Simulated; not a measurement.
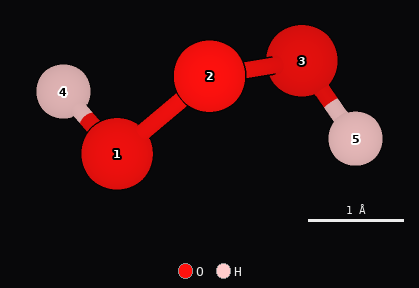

Fig. 1: The structure as given in the input (ball-and-stick view, seen at an oblique angle; atoms are numbered from 1 in the order of the input). Bond lengths as drawn: H–O 1.00 Å and O–O 1.39 Å.

**Frequency calculation of H$_{2}$O$_{3}$**

System: H$_{2}$O$_{3}$.
Method: HF/STO-3G, RHF.

The geometry was optimised with HF/STO-3G. Figures and captions count atoms from 1; the log counts them from 0 in places.

### The input
```yaml
crystal:
  periodic: [false, false, false]
  atoms:
    - symbol: O
      position_ang: [-0.181202, 1.069315, -0.241420]
    - symbol: O
      position_ang: [0.636136, -0.045048, -0.413036]
    - symbol: O
      position_ang: [0.040756, -1.059370, 0.332599]
    - symbol: H
      position_ang: [-0.893300, 0.925094, -0.932149]
    - symbol: H
      position_ang: [0.397589, -0.889991, 1.253995]
basis:
  gaussian:
    orbitals: STO-3G
hamiltonian:
  xc: hf
phonons:
  temperatures: {t_min: 298.15, t_max: 298.15, t_step: 1}
```

Launch command:
```bash
dft run input.yaml --threads 1 --pin off --max-ram 2610MiB --events-out events.jsonl --progress --plain --runs-dir runs
```

### What the program printed
```
Functional definition: HF
  name "HF"
  exchange = exact_x
  correlation = 0
256 factors; integrals over basis functions are off by at most 5.8e-6 eV
mean field evaluation 1: about -6055.6872 eV, gradient 1.5e1 eV
mean field evaluation 2: about -6055.8899 eV, gradient 1.5e1 eV
mean field evaluation 4: about -6056.7199 eV, gradient 1.0e0 eV
mean field evaluation 8: about -6056.7242 eV, gradient 2.4e-5 eV
mean field -6056.72424900 eV, -222.5805107557 hartree, gradient 6.3e-5 eV, S^2 0.000000; 0 other end points of the search recorded, 0 dependent functions left out
the calculation of the forces begins
reference -6056.72424900 eV, -222.5805107557 hartree; 13, 13 occupied and 4, 4 virtual orbitals, 256 factors
these checks for a lower state are left out or cut short: stability, starts, cluster_reference, orbital_swaps, neighbouring_geometries, increment
256 factors; integrals over basis functions are off by at most 5.9e-6 eV
mean field evaluation 16: about -6056.7241 eV, gradient 2.9e-6 eV
mean field -6056.72408624 eV, -222.5805047743 hartree, gradient 3.4e-6 eV, S^2 0.000000; 0 other end points of the search recorded, 0 dependent functions left out
the calculation of the forces begins
reference -6056.72408624 eV, -222.5805047743 hartree; 13, 13 occupied and 4, 4 virtual orbitals, 256 factors
these checks for a lower state are left out or cut short: stability, starts, cluster_reference, orbital_swaps, neighbouring_geometries, increment
256 factors; integrals over basis functions are off by at most 5.9e-6 eV
mean field -6056.72408110 eV, -222.5805045855 hartree, gradient 3.4e-6 eV, S^2 0.000000; 0 other end points of the search recorded, 0 dependent functions left out
the calculation of the forces begins
reference -6056.72408110 eV, -222.5805045855 hartree; 13, 13 occupied and 4, 4 virtual orbitals, 256 factors
these checks for a lower state are left out or cut short: stability, starts, cluster_reference, orbital_swaps, neighbouring_geometries, increment
256 factors; integrals over basis functions are off by at most 5.9e-6 eV
mean field -6056.72409124 eV, -222.5805049579 hartree, gradient 3.4e-6 eV, S^2 0.000000; 0 other end points of the search recorded, 0 dependent functions left out
the calculation of the forces begins
reference -6056.72409124 eV, -222.5805049579 hartree; 13, 13 occupied and 4, 4 virtual orbitals, 256 factors
these checks for a lower state are left out or cut short: stability, starts, cluster_reference, orbital_swaps, neighbouring_geometries, increment
256 factors; integrals over basis functions are off by at most 5.8e-6 eV
mean field evaluation 32: about -6056.5033 eV, gradient 3.7e-1 eV
mean field -6056.72409577 eV, -222.5805051244 hartree, gradient 3.4e-6 eV, S^2 0.000000; 0 other end points of the search recorded, 0 dependent functions left out
the calculation of the forces begins
reference -6056.72409577 eV, -222.5805051244 hartree; 13, 13 occupied and 4, 4 virtual orbitals, 256 factors
these checks for a lower state are left out or cut short: stability, starts, cluster_reference, orbital_swaps, neighbouring_geometries, increment
256 factors; integrals over basis functions are off by at most 5.9e-6 eV
mean field -6056.72413329 eV, -222.5805065035 hartree, gradient 3.4e-6 eV, S^2 0.000000; 0 other end points of the search recorded, 0 dependent functions left out
the calculation of the forces begins
reference -6056.72413329 eV, -222.5805065035 hartree; 13, 13 occupied and 4, 4 virtual orbitals, 256 factors
these checks for a lower state are left out or cut short: stability, starts, cluster_reference, orbital_swaps, neighbouring_geometries, increment
256 factors; integrals over basis functions are off by at most 5.9e-6 eV
mean field -6056.72413451 eV, -222.5805065480 hartree, gradient 3.4e-6 eV, S^2 0.000000; 0 other end points of the search recorded, 0 dependent functions left out
the calculation of the forces begins
reference -6056.72413451 eV, -222.5805065480 hartree; 13, 13 occupied and 4, 4 virtual orbitals, 256 factors
these checks for a lower state are left out or cut short: stability, starts, cluster_reference, orbital_swaps, neighbouring_geometries, increment
256 factors; integrals over basis functions are off by at most 5.9e-6 eV
mean field -6056.72419579 eV, -222.5805088002 hartree, gradient 3.4e-6 eV, S^2 0.000000; 0 other end points of the search recorded, 0 dependent functions left out
the calculation of the forces begins
reference -6056.72419579 eV, -222.5805088002 hartree; 13, 13 occupied and 4, 4 virtual orbitals, 256 factors
these checks for a lower state are left out or cut short: stability, starts, cluster_reference, orbital_swaps, neighbouring_geometries, increment
256 factors; integrals over basis functions are off by at most 5.9e-6 eV
mean field evaluation 64: about -6056.7242 eV, gradient 6.4e-4 eV
mean field -6056.72419583 eV, -222.5805088015 hartree, gradient 3.4e-6 eV, S^2 0.000000; 0 other end points of the search recorded, 0 dependent functions left out
the calculation of the forces begins
reference -6056.72419583 eV, -222.5805088015 hartree; 13, 13 occupied and 4, 4 virtual orbitals, 256 factors
these checks for a lower state are left out or cut short: stability, starts, cluster_reference, orbital_swaps, neighbouring_geometries, increment
256 factors; integrals over basis functions are off by at most 5.8e-6 eV
mean field -6056.72404904 eV, -222.5805034071 hartree, gradient 3.4e-6 eV, S^2 0.000000; 0 other end points of the search recorded, 0 dependent functions left out
the calculation of the forces begins
reference -6056.72404904 eV, -222.5805034071 hartree; 13, 13 occupied and 4, 4 virtual orbitals, 256 factors
these checks for a lower state are left out or cut short: stability, starts, cluster_reference, orbital_swaps, neighbouring_geometries, increment
256 factors; integrals over basis functions are off by at most 5.9e-6 eV
mean field -6056.72405586 eV, -222.5805036578 hartree, gradient 3.4e-6 eV, S^2 0.000000; 0 other end points of the search recorded, 0 dependent functions left out
the calculation of the forces begins
reference -6056.72405586 eV, -222.5805036578 hartree; 13, 13 occupied and 4, 4 virtual orbitals, 256 factors
these checks for a lower state are left out or cut short: stability, starts, cluster_reference, orbital_swaps, neighbouring_geometries, increment
256 factors; integrals over basis functions are off by at most 5.9e-6 eV
mean field -6056.72414965 eV, -222.5805071045 hartree, gradient 3.4e-6 eV, S^2 0.000000; 0 other end points of the search recorded, 0 dependent functions left out
the calculation of the forces begins
reference -6056.72414965 eV, -222.5805071045 hartree; 13, 13 occupied and 4, 4 virtual orbitals, 256 factors
these checks for a lower state are left out or cut short: stability, starts, cluster_reference, orbital_swaps, neighbouring_geometries, increment
256 factors; integrals over basis functions are off by at most 5.8e-6 eV
mean field -6056.72414910 eV, -222.5805070843 hartree, gradient 3.4e-6 eV, S^2 0.000000; 0 other end points of the search recorded, 0 dependent functions left out
the calculation of the forces begins
reference -6056.72414910 eV, -222.5805070843 hartree; 13, 13 occupied and 4, 4 virtual orbitals, 256 factors
these checks for a lower state are left out or cut short: stability, starts, cluster_reference, orbital_swaps, neighbouring_geometries, increment
256 factors; integrals over basis functions are off by at most 5.8e-6 eV
mean field evaluation 96: about -6056.5043 eV, gradient 4.6e-4 eV
mean field -6056.72422312 eV, -222.5805098047 hartree, gradient 3.4e-6 eV, S^2 0.000000; 0 other end points of the search recorded, 0 dependent functions left out
the calculation of the forces begins
reference -6056.72422312 eV, -222.5805098047 hartree; 13, 13 occupied and 4, 4 virtual orbitals, 256 factors
these checks for a lower state are left out or cut short: stability, starts, cluster_reference, orbital_swaps, neighbouring_geometries, increment
256 factors; integrals over basis functions are off by at most 5.9e-6 eV
mean field -6056.72422364 eV, -222.5805098237 hartree, gradient 3.4e-6 eV, S^2 0.000000; 0 other end points of the search recorded, 0 dependent functions left out
the calculation of the forces begins
reference -6056.72422364 eV, -222.5805098237 hartree; 13, 13 occupied and 4, 4 virtual orbitals, 256 factors
these checks for a lower state are left out or cut short: stability, starts, cluster_reference, orbital_swaps, neighbouring_geometries, increment
256 factors; integrals over basis functions are off by at most 5.8e-6 eV
mean field -6056.72415787 eV, -222.5805074065 hartree, gradient 3.4e-6 eV, S^2 0.000000; 0 other end points of the search recorded, 0 dependent functions left out
the calculation of the forces begins
reference -6056.72415787 eV, -222.5805074065 hartree; 13, 13 occupied and 4, 4 virtual orbitals, 256 factors
these checks for a lower state are left out or cut short: stability, starts, cluster_reference, orbital_swaps, neighbouring_geometries, increment
256 factors; integrals over basis functions are off by at most 5.9e-6 eV
mean field -6056.72415791 eV, -222.5805074080 hartree, gradient 3.4e-6 eV, S^2 0.000000; 0 other end points of the search recorded, 0 dependent functions left out
the calculation of the forces begins
reference -6056.72415791 eV, -222.5805074080 hartree; 13, 13 occupied and 4, 4 virtual orbitals, 256 factors
Total energy: -6056.72424900 eV, -222.5805107557 hartree
Atom 0 at    -0.181202     1.069315    -0.241420 Å, force     0.000983    -0.001039    -0.000277 eV/Å
Atom 1 at     0.636136    -0.045048    -0.413036 Å, force    -0.001954     0.000138     0.001268 eV/Å
Atom 2 at     0.040756    -1.059370     0.332599 Å, force     0.000750     0.000916    -0.000849 eV/Å
Atom 3 at    -0.893300     0.925094    -0.932149 Å, force     0.000176    -0.000128     0.000043 eV/Å
Atom 4 at     0.397589    -0.889991     1.253995 Å, force     0.000044     0.000112    -0.000186 eV/Å
Dipole moment:    -0.137892     0.009765     0.089531 e Å
Vibrations: 335.96 351.59 621.21 1389.71 1474.91 1674.87 1693.12 4129.30 4131.99 cm⁻¹, zero-point energy 0.979641 eV
```

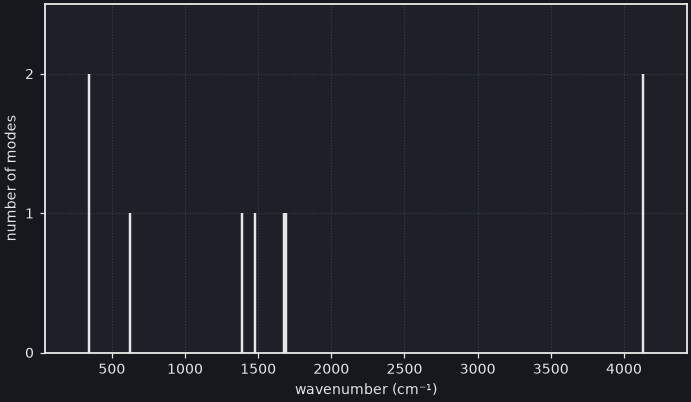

Fig. 2: Harmonic vibrational wavenumbers from the force constants; neighbouring modes closer than 17 cm⁻¹ are counted in one stick. 9 modes from 336 to 4132 cm⁻¹, none imaginary.

### Results in brief

```csv
quantity,value
outcome,converged
total energy,−222.580511 hartree
basis functions,17
largest force,0.002 eV/Å
zero-point energy,0.036001 hartree
dipole moment,0.79 D
"wavenumbers, lowest and highest",336 and 4132 cm⁻¹
hardware,"1 thread of Arm Neoverse V1, 24 GiB of memory available, shared host"
wall time,2 s
peak memory,0.082 GiB
```
